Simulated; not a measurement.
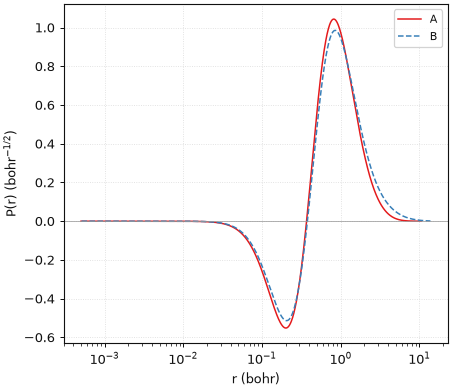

Two nuclei with the same 99 electrons, [Rn] 5f11 7s2 (high spin), were computed: Fm⁺; Z = 98.75 with 99 electrons. Computed with the in-house radial solver: scalar-relativistic Kohn-Sham, PBE, spin-polarised, spherical densities, finite nucleus.

The plot shows P(r) = r R(r) of the 5f down orbital in both runs (large components where relativistic).

### Assign A and B.

A is Fm⁺ (⟨r⟩ = 1.08 bohr, eigenvalue −16.8 eV); B is Z = 98.75 with 99 electrons (⟨r⟩ = 1.22 bohr, eigenvalue −0.919 eV). The larger nuclear charge pulls the orbital in.

Of two timed runs behind this, the shorter took 0.47 s of wall time and the longer 0.67 s, on one thread (processor not recorded).
